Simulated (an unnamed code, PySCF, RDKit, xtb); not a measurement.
**Solving CH2BeCl, step by step**

Given the formula CH2BeCl (odd number of electrons) and nothing else, which arrangement of the atoms is the most stable in the gas at 298.15 K, and what are its properties?

Plan: many cheap relaxations first (GFN2-xTB), then density-functional screening, relaxation at PBE0-D3(BJ)/pcseg-1, vibrations and a final energy. The numbers are computed, not measured.

6 further runs of the same task are left out: 6 set aside as unsound or not needed.

## 1. Drawing up candidates

A program enumerates the bonding patterns with one Lewis structure each (two rings at most, one unusual centre or charged pair), with their diastereomers. O–O, O–halogen and N–halogen bonds and N–N–N chains are not drawn. That gives 3 candidates.

```
label         SMILES     spin
 c390  [CH2][Be][Cl]  doublet
 c670    [BeH][CH]Cl  doublet
 c745    [Be][CH2]Cl  doublet
```

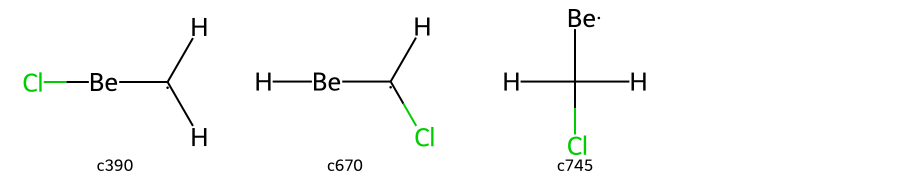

Structural formulas of the candidates.

Candidates are built by distance geometry, with a force field where one applies, in up to four conformers (letters a to d). 16 starts with atoms placed at random are added, to find patterns that the rules miss.

## 2. Cheap relaxation of all starts

All 22 starts are relaxed the same way. One of them, c596 (atoms placed at random), in full:

Input file start.xyz:

```xyz
5
c596
C     -0.927980     0.116200     1.048000
Be     0.641670     0.053420    -0.426640
Cl    -0.151520    -1.501770    -0.086840
H     -0.471300    -1.389540     1.270740
H      1.536200    -1.027310    -0.792380
```

Started as:

```console
$ xtb start.xyz --gfn 2 --opt --uhf 1
```

What it wrote, shortened:

```text
* xtb version 6.7.1
[...]
          :  # basis functions                  20          :
[...]
          :  # electrons                        15          :
[...]
          :  Hamiltonian                  GFN2-xTB          :
[...]
          :  net charge                          0          :
          :  unpaired electrons                  1          :
[...]
   *** convergence criteria satisfied after 24 iterations ***
[...]
   *** GEOMETRY OPTIMIZATION CONVERGED AFTER 20 ITERATIONS ***
[...]
   *** convergence criteria satisfied after 3 iterations ***
[...]
         ::                     SUMMARY                     ::
         :::::::::::::::::::::::::::::::::::::::::::::::::::::
         :: total energy              -8.316442210684 Eh    ::
         :: gradient norm              0.000905357217 Eh/a0 ::
         :: HOMO-LUMO gap              4.541673838825 eV    ::
         ::.................................................::
         :: SCC energy                -8.365282652299 Eh    ::
         :: -> isotropic ES           -0.039803288526 Eh    ::
         :: -> anisotropic ES          0.001284314848 Eh    ::
         :: -> anisotropic XC         -0.005520997178 Eh    ::
         :: -> dispersion             -0.002039668412 Eh    ::
         :: repulsion energy           0.048840441615 Eh    ::
         :: add. restraining           0.000000000000 Eh    ::
         :: total charge               0.000000000000 e     ::
         :::::::::::::::::::::::::::::::::::::::::::::::::::::
[...]
         8        1.0000           -0.3250846              -8.8460 (HOMO)
         9                         -0.1581811              -4.3043 (LUMO)
[...]
          | TOTAL ENERGY               -8.316442210684 Eh   |
          | GRADIENT NORM               0.000905357217 Eh/α |
          | HOMO-LUMO GAP               4.541673838825 eV   |
           -------------------------------------------------
[...]
```

## 3. The minima found

22 of the 22 relaxations converged; 16 ended on a minimum already found. 6 distinct structures remain:

```
label             start          SMILES after     spin  energy (kcal/mol)           note
c390a  drawn and random         [CH2][Be][Cl]  doublet                0.0               
 c741  random and drawn     [BeH]1[CH][Cl]1 ‡  doublet               13.1               
c745b             drawn     [Be]1[CH2][Cl]->1  doublet               28.1  bonds changed
 c804            random       [BeH]<-[Cl][CH]  doublet               62.5               
 c757            random        [BeH][C]Cl.[H]  doublet              105.4     fell apart
 c896            random  [Be]1[CH][Cl]->1.[H]  doublet              116.8     fell apart
```

‡ marks the bonded skeleton alone, with all bonds drawn single: no Lewis structure was assigned that passes a check against the bond lengths.

GFN2-xTB has no spin polarisation, so it can't rank spin states and is rough for open shells.

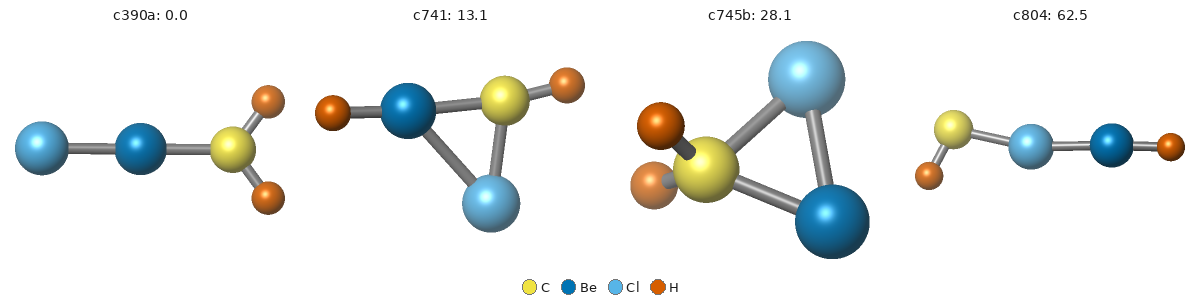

The 4 lowest minima that did not fall apart, with their GFN2-xTB energies in kcal/mol.

## 4. Second filter: single points

A choice of the minima (the low ones first, few conformers of a pattern, up to a cap) and the lowest that fell apart get a single point at r2SCAN-D4/def2-SVP on the tight-binding geometry, and one at HF/STO-3G for comparison. The first, c390a:

Input file input.yaml:

```yaml
crystal:
  periodic: [false, false, false]
  atoms:
    - symbol: C
      position_ang: [0.725329, 0.877092, -0.436081]
    - symbol: Be
      position_ang: [0.649802, 0.891035, 1.221052]
    - symbol: Cl
      position_ang: [0.567051, 0.907081, 2.995777]
    - symbol: H
      position_ang: [0.652312, 0.004362, -1.070367]
    - symbol: H
      position_ang: [0.855233, 1.738235, -1.076640]
basis:
  gaussian:
    orbitals: def2-SVP
magnetization:
  spin_polarized: true
  initial_magnetization: 1
hamiltonian:
  xc: r2scan
  dispersion: d4
scf:
  lower_state_search: off
```

Started as:

```console
$ dft run input.yaml --threads 1 --pin off --max-ram 2610MiB --events-out events.jsonl --progress --plain --runs-dir runs
```

What it wrote, shortened:

```text
Warning: RAYON_NUM_THREADS=1 ignored (pool sized by the plan → 1); use --threads N
Functional definition: r2SCAN
  name "r2SCAN"
[...]
603 factors; their error is unknown
[...]
mean field -13987.06173211 eV, -514.0150378840 hartree, gradient 3.2e-6 eV, S^2 0.754261; 0 other end points of the search recorded, 0 dependent functions left out
reference -13987.06174576 eV, -514.0150383857 hartree; 15, 14 occupied and 36, 37 virtual orbitals, 603 factors
Total energy: -13987.07698504 eV, -514.0155984190 hartree
Checks for a lower state left out: stability, starts, cluster_reference, orbital_swaps, neighbouring_geometries, increment
```

It took 1.5 s on 1 thread of Arm Neoverse V2, shared host.

Relative energies in kcal/mol, each column from its lowest structure that stays in one piece:

```
label             SMILES     spin  GFN2-xTB  HF/STO-3G  r2SCAN-D4/def2-SVP
c390a      [CH2][Be][Cl]  doublet       0.0        0.0                 0.0
c745b  [Be]1[CH2][Cl]->1  doublet      28.1       64.7                58.9
 c741  [BeH]1[CH][Cl]1 ‡  doublet      13.1       71.0                64.1
 c804    [BeH]<-[Cl][CH]  doublet      62.5      182.9               143.8
 c757     [BeH][C]Cl.[H]  doublet     105.4      208.4               167.9
```

‡ marks the bonded skeleton alone, with all bonds drawn single: no Lewis structure was assigned that passes a check against the bond lengths.

## 5. A second chance for lost patterns

Some ordinary bonding patterns rearranged or fell apart under GFN2-xTB. Their starts are relaxed at r2SCAN-D4/def2-SVP instead (label ending in r). The first, c670ar:

Input file input.yaml:

```yaml
crystal:
  periodic: [false, false, false]
  atoms:
    - {symbol: C, position_ang: [0.946533, 0.494754, 0.844146]}
    - {symbol: Be, position_ang: [0.179035, 0.692935, -0.457886]}
    - {symbol: Cl, position_ang: [0.059759, 1.670613, 1.753078]}
    - {symbol: H, position_ang: [0.276045, 0.740261, -1.454822]}
    - {symbol: H, position_ang: [2.030879, 0.768928, 0.837003]}
basis:
  gaussian:
    orbitals: def2-SVP
magnetization:
  spin_polarized: true
  initial_magnetization: 1
hamiltonian:
  xc: r2scan
  dispersion: d4
relax:
  f_tol: 0.01
```

Started as:

```console
$ dft run input.yaml --threads 1 --pin off --max-ram 2610MiB --events-out events.jsonl --progress --plain --runs-dir runs
```

What it wrote, shortened:

```text
Warning: RAYON_NUM_THREADS=1 ignored (pool sized by the plan → 1); use --threads N
[...]
Functional definition: r2SCAN
  name "r2SCAN"
[...]
603 factors; their error is unknown
[...]
mean field -13982.17671058 eV, -513.8355166540 hartree, gradient 7.1e-5 eV, S^2 0.756165; 0 other end points of the search recorded, 0 dependent functions left out
[...]
reference -13982.17672560 eV, -513.8355172060 hartree; 15, 14 occupied and 36, 37 virtual orbitals, 603 factors
[...]
Atom 0 at     1.083531     0.850241     0.825727 Å, force     0.008960     0.002359     0.008366 eV/Å
Atom 1 at     0.415737     0.706038    -0.691379 Å, force    -0.000449     0.001314    -0.001949 eV/Å
Atom 2 at     0.097410     1.657323     2.013399 Å, force     0.000024    -0.001701    -0.001532 eV/Å
Atom 3 at    -0.144322     0.607176    -1.897623 Å, force     0.000487    -0.001735     0.001272 eV/Å
Atom 4 at     2.039895     0.546713     1.271395 Å, force    -0.009022    -0.000237    -0.006157 eV/Å
Dipole moment:     0.202579    -0.082607     0.036114 e Å
```

Run time: 26 s. Hardware: 1 thread of Arm Neoverse V2, shared host.

Energies at r2SCAN-D4/def2-SVP after that relaxation, from the lowest structure of the screen (which was not relaxed at this level):

```
 label       SMILES     spin  energy (kcal/mol)
c670ar  [BeH][CH]Cl  doublet               54.7
```

(Part 1 of 3 ends here.)
